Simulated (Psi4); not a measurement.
# Single-point calculation, with input and output: C₂HF₂N

The run: single-point calculation of C₂HF₂N, SMILES N#CC(F)F. Method and program: wB97M-V/def2-TZVPP, RKS (Psi4 1.11).

The geometry was optimised with PBE0/def2-TZVP.

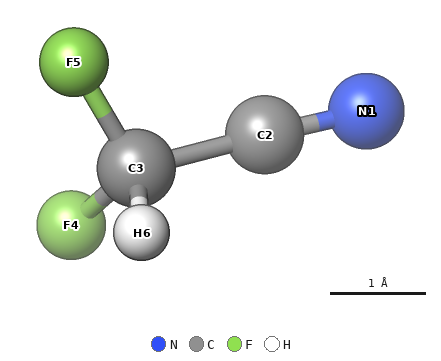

Fig. 1: The input geometry (ball-and-stick view, seen at a tilt; atoms are numbered from 1 in the order of the input).

## Input file (c2hf2n.dat)
```
memory 3300 mb

molecule {
  N      1.121741    -1.738542     0.635387
  C      0.526182    -0.820717     0.291056
  C     -0.235004     0.383401    -0.091834
  F     -1.427382     0.022210    -0.597606
  F      0.443485     1.066384    -1.030690
  H     -0.396418     1.032133     0.774579
  symmetry c1
}

set {
  basis def2-TZVPP
  reference rks
  scf_type df
  dft_radial_points 99
  dft_spherical_points 590
  dft_vv10_postscf true
}

energy('wb97m-v')
```

Launch command:
```bash
psi4 -i c2hf2n.dat -o c2hf2n.out -n 2
```

## Output
```
Psi4 1.11 release

   => Loading Basis Set <=

    Name: DEF2-TZVPP
    Role: ORBITAL
    Keyword: BASIS

         ---------------------------------------------------------
                                   SCF
                              RKS Reference
                        2 Threads,   3147 MiB Core
         ---------------------------------------------------------

  ==> Geometry <==

    Molecular point group: c1
    Full point group: C1

    Geometry (in Angstrom), charge = 0, multiplicity = 1:

       Center              X                  Y                   Z               Mass
    ------------   -----------------  -----------------  -----------------  -----------------
         N            1.120313008138    -1.636331875932     0.880379997771    14.003074004430
         C            0.524754008138    -0.718506875932     0.536048997771    12.000000000000
         C           -0.236431991862     0.485611124068     0.153158997771    12.000000000000
         F           -1.428809991862     0.124420124068    -0.352613002229    18.998403162730
         F            0.442057008138     1.168594124068    -0.785697002229    18.998403162730
         H           -0.397845991862     1.134343124068     1.019571997771     1.007825032230

  Running in c1 symmetry.

  Rotational constants: A =      0.33446  B =      0.13751  C =      0.10344 [cm^-1]
  Rotational constants: A =  10026.78436  B =   4122.30888  C =   3101.10127 [MHz]
  Nuclear repulsion =  158.021173738390786

  Charge       = 0
  Multiplicity = 1
  Electrons    = 38
  Nalpha       = 19
  Nbeta        = 19

  ==> Algorithm <==

  SCF Algorithm Type is DF.
  DIIS enabled.
  MOM disabled.
  Fractional occupation disabled.
  Guess Type is SAD.
  Energy threshold   = 1.00e-06
  Density threshold  = 1.00e-06
  Integral threshold = 1.00e-12

  ==> Primary Basis <==

  Basis Set: DEF2-TZVPP
    Blend: DEF2-TZVPP
    Number of shells: 61
    Number of basis functions: 169
    Number of Cartesian functions: 195
    Spherical Harmonics?: true
    Max angular momentum: 3

  ==> DFT Potential <==

   => LibXC <=

    Version 7.1.2

   => Composite Functional: WB97M-V <=

    wB97M-V Hyb-GGA Exchange-Correlation Functional

    Deriv               =              1
    GGA                 =           TRUE
    Meta                =           TRUE

    Exchange Hybrid     =           TRUE
    MP2 Hybrid          =          FALSE

   => Exchange-Correlation Functionals <=

    1.0000   wB97M-V exchange-correlation functional

   => Exact (HF) Exchange <=

    0.8500            HF,LR [omega = 0.3000]
    0.1500               HF

   => LibXC Density Thresholds  <==

    XC_HYB_MGGA_XC_WB97M_V:  1.00E-13

   => VV10 Non-Local Parameters <=

    VV10 B              =     6.0000E+00
    VV10 C              =     1.0000E-02

   => Molecular Quadrature <=

    Radial Scheme          =       TREUTLER
    Pruning Scheme         =           NONE
    Nuclear Scheme         =       TREUTLER

    Blocking Scheme        =         OCTREE
    BS radius alpha        =              1
    Pruning alpha          =              1
    Radial Points          =             99
    Spherical Points       =            590
    Total Points           =         335406
    Total Blocks           =           2451
    Max Points             =            256
    Max Functions          =            164
    Weights Tolerance      =       1.00E-15

   => Loading Basis Set <=

    Name: (DEF2-TZVPP AUX)
    Role: JKFIT
    Keyword: DF_BASIS_SCF

  ==> Integral Setup <==

  DFHelper Memory: AOs need 0.255 GiB; user supplied 0.255 GiB.
  SCF_SUBTYPE=INCORE selected. In-core MEM_DF algorithm will be used.
  Using in-core AOs.

  ==> MemDFJK: Density-Fitted J/K Matrices <==

    J tasked:                   Yes
    K tasked:                   Yes
    wK tasked:                  Yes
    Omega:                3.000E-01
    Memory [MiB]:               261
    Algorithm:                 Core
    Schwarz Cutoff:           1E-12
    Mask sparsity (%):       2.7100
    Fitting Condition:        1E-10

   => Auxiliary Basis Set <=

  Basis Set: (DEF2-TZVPP AUX)
    Blend: DEF2-UNIVERSAL-JKFIT
    Number of shells: 131
    Number of basis functions: 399
    Number of Cartesian functions: 477
    Spherical Harmonics?: true
    Max angular momentum: 4

  Cached 50.0% of DFT collocation blocks in 1.522 [GiB].

  Minimum eigenvalue in the overlap matrix is 1.6711404542E-04.
  Reciprocal condition number of the overlap matrix is 2.3966223291E-05.
    Using symmetric orthogonalization.

  ==> Pre-Iterations <==

  SCF Guess: Superposition of Atomic Densities via on-the-fly atomic UHF (no occupation information).

   -------------------------
    Irrep   Nso     Nmo
   -------------------------
     A        169     169
   -------------------------
    Total     169     169
   -------------------------

  VV10: post-SCF option active

  ==> Iterations <==

                           Total Energy        Delta E     RMS |[F,P]|

   @DF-RKS iter SAD:  -330.60647541066396   -3.30606e+02   0.00000e+00
   @DF-RKS iter   1:  -331.29896050267615   -6.92485e-01   3.41232e-03 ADIIS/DIIS
   @DF-RKS iter   2:  -331.25069033522135    4.82702e-02   4.03270e-03 ADIIS/DIIS
   @DF-RKS iter   3:  -331.42069066703658   -1.70000e-01   6.03355e-04 ADIIS/DIIS
   @DF-RKS iter   4:  -331.42496217039542   -4.27150e-03   1.73779e-04 ADIIS/DIIS
   @DF-RKS iter   5:  -331.42526046199100   -2.98292e-04   6.09046e-05 DIIS
   @DF-RKS iter   6:  -331.42529813037140   -3.76684e-05   1.10182e-05 DIIS
   @DF-RKS iter   7:  -331.42529986689613   -1.73652e-06   2.60566e-06 DIIS
   @DF-RKS iter   8:  -331.42530000887689   -1.41981e-07   7.63635e-07 DIIS
  Energy and wave function converged.

  ==> Computing Non-Self-Consistent VV10 Energy Correction <==

  ==> Post-Iterations <==

   Electrons on quadrature grid:
      Ntotal   =   37.9999997533 ; deviation = -2.467e-07

    Orbital Energies [Eh]
    ---------------------

    Doubly Occupied:

       1A    -24.959062     2A    -24.959035     3A    -14.550501
       4A    -10.580315     5A    -10.416979     6A     -1.443496
       7A     -1.383459     8A     -1.075471     9A     -0.911829
      10A     -0.750690    11A     -0.722220    12A     -0.712057
      13A     -0.589437    14A     -0.587921    15A     -0.563528
      16A     -0.532847    17A     -0.502341    18A     -0.485670
      19A     -0.482471

    Virtual:

      20A      0.057283    21A      0.059192    22A      0.100038
      23A      0.141675    24A      0.202084    25A      0.214382
      26A      0.265764    27A      0.284971    28A      0.293979
      29A      0.306589    30A      0.329313    31A      0.357381
      32A      0.372482    33A      0.402489    34A      0.477367
      35A      0.507216    36A      0.526494    37A      0.536022
      38A      0.544275    39A      0.601135    40A      0.643739
      41A      0.660527    42A      0.692910    43A      0.751195
      44A      0.755700    45A      0.763306    46A      0.830524
      47A      0.837845    48A      0.869605    49A      0.902944
      50A      0.977699    51A      1.021119    52A      1.029307
      53A      1.083641    54A      1.098390    55A      1.145624
      56A      1.149274    57A      1.243215    58A      1.310772
      59A      1.329672    60A      1.345218    61A      1.359098
      62A      1.417650    63A      1.426025    64A      1.481063
      65A      1.509919    66A      1.590691    67A      1.724021
      68A      1.736939    69A      1.876312    70A      1.980628
      71A      2.009842    72A      2.027947    73A      2.122588
      74A      2.138411    75A      2.255874    76A      2.276755
      77A      2.308985    78A      2.351348    79A      2.366918
      80A      2.383774    81A      2.430512    82A      2.489579
      83A      2.519321    84A      2.628974    85A      2.648098
      86A      2.694265    87A      2.701987    88A      2.755493
      89A      2.788064    90A      2.803248    91A      2.896997
      92A      2.919721    93A      2.958315    94A      2.993839
      95A      3.041144    96A      3.090808    97A      3.095228
      98A      3.096036    99A      3.150742   100A      3.185600
     101A      3.188163   102A      3.263976   103A      3.293356
     104A      3.316445   105A      3.415254   106A      3.449237
     107A      3.466242   108A      3.567600   109A      3.630957
     110A      3.658482   111A      3.819100   112A      3.872943
     113A      3.897437   114A      3.904233   115A      3.993854
     116A      4.023265   117A      4.029087   118A      4.043546
     119A      4.082885   120A      4.129435   121A      4.264942
     122A      4.331571   123A      4.334594   124A      4.580262
     125A      4.620852   126A      4.640137   127A      4.709646
     128A      4.733568   129A      4.808030   130A      4.856765
     131A      4.982689   132A      5.168243   133A      5.183540
     134A      5.257880   135A      5.436982   136A      5.472661
     137A      5.662317   138A      5.767429   139A      5.787957
     140A      6.123744   141A      6.945379   142A      6.953459
     143A      6.953946   144A      6.979835   145A      6.997208
     146A      7.007479   147A      7.059595   148A      7.192385
     149A      7.198996   150A      7.406876   151A      7.439019
     152A      7.481255   153A      7.491577   154A      7.632542
     155A      8.403745   156A      8.462726   157A      8.531555
     158A      8.622908   159A      8.825709   160A      8.955286
     161A      9.036231   162A      9.043698   163A      9.100278
     164A      9.115444   165A     23.278888   166A     23.631955
     167A     32.410741   168A     57.561893   169A     57.664254

    Final Occupation by Irrep:
              A
    DOCC [    19 ]
    NA   [    19 ]
    NB   [    19 ]

  @DF-RKS Final Energy:  -331.26965373757383

   => Energetics <=

    Nuclear Repulsion Energy =            158.0211737383907860
    One-Electron Energy =                -768.5545602077136209
    Two-Electron Energy =                 307.4421971626474601
    DFT Exchange-Correlation Energy =     -28.3337092731308715
    Empirical Dispersion Energy =           0.0000000000000000
    VV10 Nonlocal Energy =                  0.1552448422324155
    Total Energy =                       -331.2696537375738330

Computation Completed

Properties will be evaluated at   0.000000,   0.000000,   0.000000 [a0]

Properties computed using the SCF density matrix

 Multipole Moments:

 ------------------------------------------------------------------------------------
     Multipole            Electronic (a.u.)      Nuclear  (a.u.)        Total (a.u.)
 ------------------------------------------------------------------------------------

 L = 1.  Multiply by 2.5417464519 to convert [e a0] to [Debye]
 Dipole X            :         -0.9562102            0.5546352           -0.4015749
 Dipole Y            :          0.9898910           -0.1516057            0.8382853
 Dipole Z            :         -1.7313645            2.0270902            0.2957257
 Magnitude           :                                                    0.9754170

 ------------------------------------------------------------------------------------

	total time  =         15 seconds =       0.25 minutes

    Psi4 run time: 0:00:14.91
```

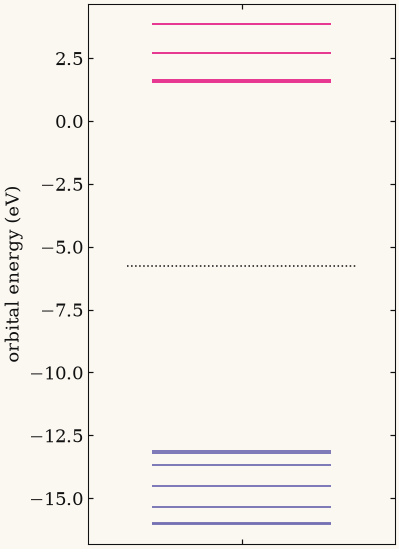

Fig. 2: Orbital energies near the frontier; the dotted line parts filled from empty levels, and levels within 0.02 eV of each other stand side by side. Highest filled −13.13 eV, lowest empty 1.56 eV, 14.69 eV apart.

## Summary

| quantity | value |
| --- | --- |
| outcome | converged |
| total energy | −331.269654 hartree |
| basis functions | 169 |
| HOMO | −13.13 eV |
| LUMO | 1.56 eV |
| dipole moment | 2.48 D |
| hardware | 2 threads of Intel Xeon (Granite Rapids), 64 GiB of memory available, shared host |
| wall time | 16 s (CPU time 54 s) |
| peak memory | 2.1 GiB |
